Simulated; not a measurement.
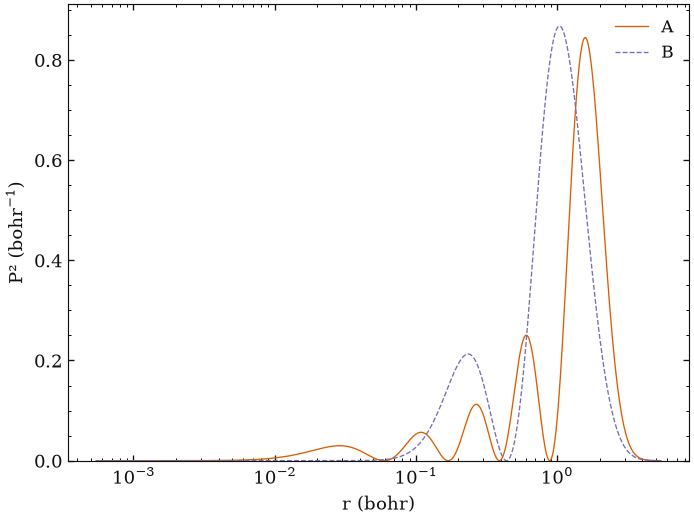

U⁴⁺ (Z = 92, 88 electrons) in the configuration [Rn] 5f2 (high spin). All numbers are computed, not measured: scalar-relativistic Kohn-Sham, r2SCAN, spin-polarised, spherical densities, finite nucleus (the in-house radial solver).

```
Z 92
configuration [Rn] 5f2
relativity scalar-relativistic
functional r2scan,r2scan
spin polarised
nucleus finite rms 5.8571 fm
c 137.035999084
```

The plot shows the radial probability densities P² of 5f up and 6p up.

Question: Which curve belongs to which orbital?

Answer: A is 6p up; B is 5f up. 5f up: outer maximum at 1.04 bohr, ⟨r⟩ = 1.32 bohr, 1 node, eigenvalue −40.0 eV; 6p up: outer maximum at 1.58 bohr, ⟨r⟩ = 1.72 bohr, 4 nodes, eigenvalue −59.2 eV.

Cost: the run behind this needed 0.3 s of wall time on one thread (processor not recorded).
